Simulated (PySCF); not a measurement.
**C$_{2}$H$_{14}$SSi$_{4}$: density, localisation and related maps**

```xyz
21

Si   -2.3524   -1.6866   -1.1629
C    -2.0653   -0.0032   -0.3274
C    -0.8505    0.0752    0.6066
Si   -0.9974    1.6050    1.7527
Si    0.7768    0.0564   -0.3537
S     2.3624    0.0813    1.1019
Si    4.1181    0.0042   -0.1134
H    -2.3790   -2.7339   -0.1401
H    -1.3020   -1.9736   -2.1405
H    -3.6428   -1.6442   -1.8547
H    -1.9829    0.7751   -1.0895
H    -2.9679    0.2366    0.2438
H    -0.8581   -0.8043    1.2595
H    -2.2715    1.4893    2.4722
H     0.1060    1.6706    2.7018
H    -1.0406    2.8067    0.9128
H     0.9295    1.2375   -1.2060
H     0.9920   -1.1408   -1.1669
H     4.1456    1.1831   -0.9707
H     5.1937   -0.0095    0.8610
H     4.0775   -1.2081   -0.9229
```

Geometry: GFN2-xTB.

All numbers below come from PBE0/pcSseg-1, SCF density, gas phase, non-relativistic in PySCF.

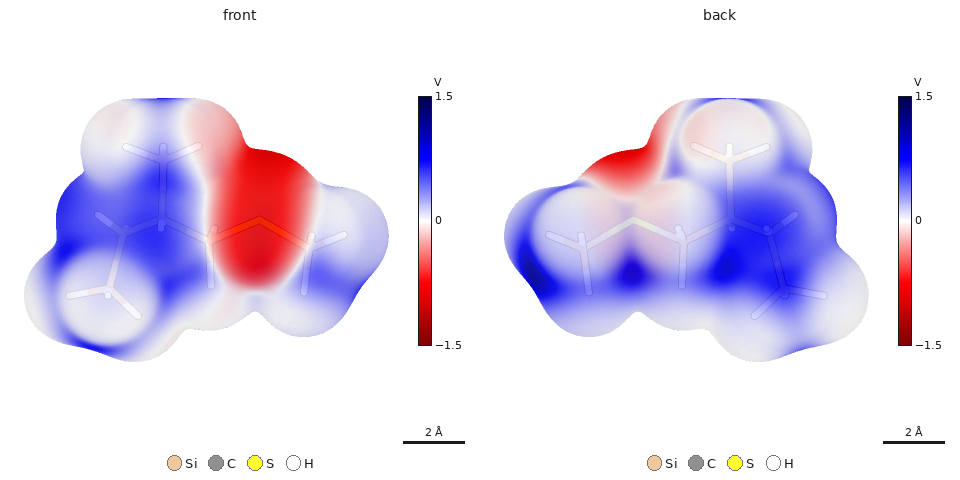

Figure 1. The molecular electrostatic potential painted on the density surface at 0.001 e/bohr³, seen from the front and from behind; red is negative and blue positive.

Question: Where is the surface potential most negative and most positive?

Answer: The most negative region (about −0.9 V) lies over S6, the most positive (about +1.0 V) over Si7.

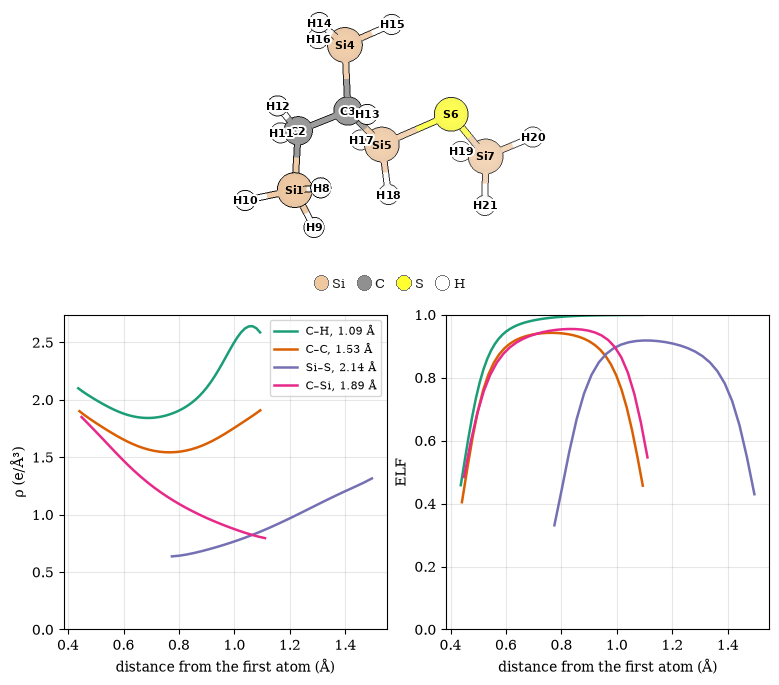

Figure 2. Electron density and electron localisation function along straight lines between neighbouring atoms. The curves leave out the atomic cores. The structure is drawn too.

Question: Compare the contacts.

Answer: C–H (1.09 Å): ρ is about 1.9 e/Å³ halfway; the ELF climbs to about 1 towards the hydrogen, as it does in any bond to H (a covalent bond by its length).
C–C (1.53 Å): ρ is about 1.5 e/Å³ halfway; the ELF peaks at about 0.95 between the atoms; localised, covalent bonding.
Si–S (2.14 Å): the density is about 0.83 e/Å³ at the midpoint; the ELF peaks at about 0.90 between the atoms, as expected for a covalent bond.
C–Si (1.89 Å): ρ is about 0.92 e/Å³ halfway; the ELF peaks at about 0.95 between the atoms (localised, covalent bonding).

Timing: the PBE0/pcSseg-1 NMR shielding run behind this (21 atoms in its input) needed 58 s of wall time on one thread of Arm Neoverse V2, with a peak memory of 1 GiB. The host was shared, so the time is rough.
